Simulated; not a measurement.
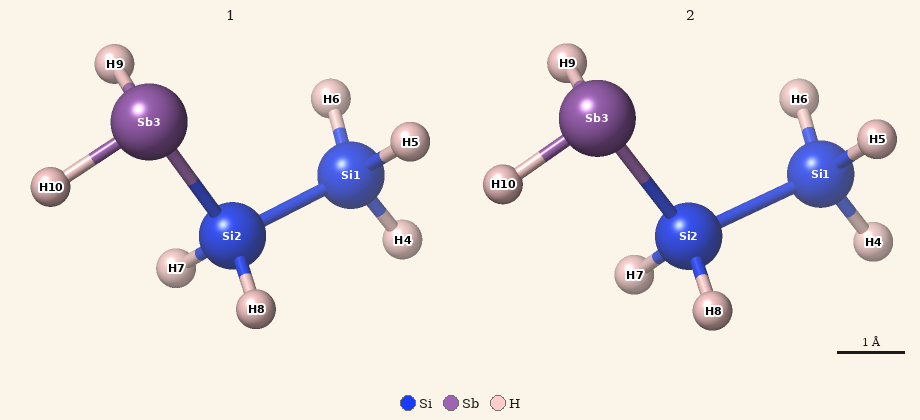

Two geometries of Si2SbH7, drawn at one scale. One is the start of a relaxation, the other its converged end. The picture is a ball-and-stick view, seen at a tilt.

Level of theory: RKS BLYP/def2-SVP. Settings: no spin polarisation; force threshold 0.015 eV/Å; at most 40 steps.

Q: Which of the two is the end point?

A: Structure 2 is the relaxed one. The run was meant to prepare an end point of a later path (torsion) calculation, from a guessed geometry; whether the relaxed structure still is that end point isn't judged here. The largest move after the best rigid fit is that of Sb3, 0.22 Å. By element the largest moves are Sb 0.22 Å, H 0.19 Å, Si 0.16 Å. Near-neighbour distances that change, for instance: Si1–Si2 2.165 → 2.369 Å, Si2–Sb3 2.493 → 2.651 Å, Si1–H4 1.436 → 1.503 Å, Sb3–H9 1.787 → 1.743 Å. Bond angles that change, for instance: Sb3–Si2–H7 108.7° → 111.6°, H7–Si2–H8 110.5° → 107.7°, Si1–Si2–Sb3 108.7° → 111.5°. After 5 geometry steps the energy has fallen by 0.481 eV. Largest force component: 2.1 eV/Å at the start, 0.0088 eV/Å at the end. Cost: 9.7 s on 2 threads of Arm Neoverse V2, with other jobs on the host, peak memory 0.14 GiB.
